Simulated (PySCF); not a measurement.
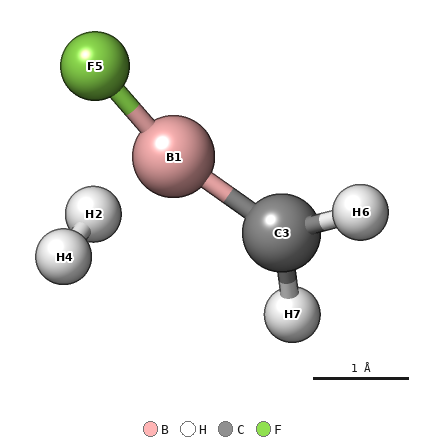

Figure 1. The structure as given in the input (ball-and-stick view, seen at a tilt; atoms are numbered from 1 in the order of the input).

**Single-point calculation, with input and output: CH4BF**

The run: single-point calculation of CH4BF. Method and program: RKS SPW92 (LDA)/def2-TZVPP, density fitting (PySCF 2.14.0).

The geometry is a transition state. The geometry comes from this level: PBE0-D4/def2-TZVP.

The program's output
```
Total energy -4460.308985 eV, <S^2> 0.0000
```

This output came from the following input.

Input file
```python
import json, numpy as np
from pyscf import gto, scf, dft, mp, cc
EV, BOHR = 27.211386245988, 0.529177210903
mol = gto.M(atom="""
B -0.658243 0.050998 -0.038702
H 0.349905 -0.466792 -1.513259
C 0.353850 0.441394 0.834039
H 0.277225 -1.127191 -1.131049
F -1.839903 -0.112812 -0.550613
H 0.119315 0.989585 1.740097
H 1.397850 0.224718 0.659488
""", basis="def2-tzvpp", charge=0, spin=0, max_memory=7225, verbose=0)
def mean_field(mol, dm=None):
    mf = dft.RKS(mol, xc="slater,pw").density_fit()
    mf.conv_tol = 1e-9; mf.grids.level = 4
    mf.kernel(dm0=dm)
    if not mf.converged: mf = mf.newton().run(mf.mo_coeff, mf.mo_occ)
    assert mf.converged
    return mf
def d4(mol):
    return 0.0, np.zeros((7, 3))
def energy_and_gradient(mol, dm=None):
    mf = mean_field(mol, dm); e, g = d4(mol)
    return mf, (mf.e_tot + e) * EV, (mf.nuc_grad_method().kernel()[:7] + g) * EV / BOHR
out = {}
mf = mean_field(mol); e = d4(mol)[0]
out.update(energy=(mf.e_tot + e) * EV, converged=True, dispersion=e * EV)
out['s2'] = mf.spin_square()[0]; out['nelec'] = mol.nelec
print(f"Total energy {out['energy']:.6f} eV, <S^2> {out['s2']:.4f}")
json.dump(out, open("out.json", "w"), default=float)
```

Launch command:
```bash
OMP_NUM_THREADS=4 python run.py
```

Key numbers

```csv
quantity,value
outcome,converged
total energy,−4460.3090 eV
hardware,"4 threads of Oxide Virtual Turin-like, 27 GiB of memory available, shared host"
wall time,3.8 s (CPU time 11 s)
peak memory,0.29 GiB
```
